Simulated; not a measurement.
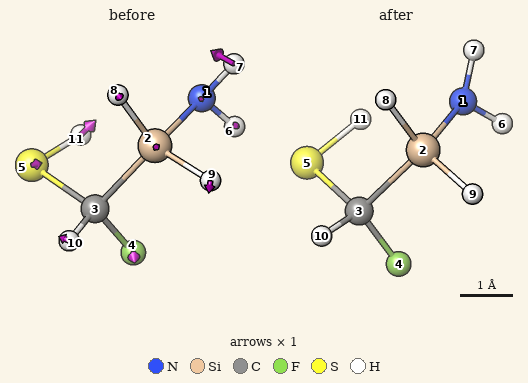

The structure of CH$_{6}$FNSSi (coarse preliminary run) before (left) and after (right) a relaxation, at one scale. The purple arrows give the displacements, at their true length.

Style: ball-and-stick. Shown from a free direction.

The start comes from a force field.

All numbers below come from RKS PBE-D4/def2-SVP.

Input file:
```yaml
crystal:
  periodic: [false, false, false]
  atoms:
    - {symbol: N, position_ang: [0.271000, 1.450800, 0.688300]}
    - {symbol: Si, position_ang: [-0.800600, 0.238700, 0.112200]}
    - {symbol: C, position_ang: [0.054300, -1.287100, -0.471900]}
    - {symbol: F, position_ang: [0.893000, -1.780900, 0.574000]}
    - {symbol: S, position_ang: [1.215400, -0.912800, -1.842600]}
    - {symbol: H, position_ang: [0.716600, 1.185800, 1.503900]}
    - {symbol: H, position_ang: [-0.329100, 2.275600, 0.989900]}
    - {symbol: H, position_ang: [-1.594800, 0.866200, -0.954600]}
    - {symbol: H, position_ang: [-1.685600, -0.023900, 1.302600]}
    - {symbol: H, position_ang: [-0.612000, -2.063200, -0.753100]}
    - {symbol: H, position_ang: [1.937200, -0.006200, -1.128300]}
basis:
  gaussian: {orbitals: def2-SVP}
hamiltonian: {xc: pbe, dispersion: d4}
relax: {f_tol: 0.03, max_steps: 200}
```

Run as
```bash
dft run in.yaml --threads 4 --pin off --events-out ev --progress --plain --max-ram 10444MiB
```

Describe what moved and what it gained.

Answer. The largest move after the best rigid fit is that of H7, 0.69 Å. By element the largest moves are H 0.69 Å, F 0.33 Å, S 0.26 Å, Si 0.14 Å, N 0.10 Å, C 0.06 Å. Among the contacts that change: Si2–C3 1.844 → 1.918 Å, N1–H6 0.966 → 1.024 Å, C3–H10 1.061 → 1.113 Å, N1–H7 1.064 → 1.022 Å. Among the angles between lasting bonds that change: Si2–N1–H7 106.9° → 118.6°, N1–Si2–H9 103.0° → 114.2°, F4–C3–S5 104.2° → 112.8°. Among other motions, groups turn about C3–S5 by about 25°. Over 11 accepted moves (14 points after the start) the energy falls by 60.8 kJ/mol. Largest force component: 2.9 eV/Å at the start, 0.0079 eV/Å at the end. The line search rejected the trial steps at points 3, 8, 10 of the run, counted from 0. The forces were under the threshold at step 9 (counted from 0), but the run went on from there.

Cost: the run behind this (11 atoms in its input) needed 11 s of wall time on 4 threads of Intel Xeon 6975P-C. The host was shared with other jobs. The program was a development build.
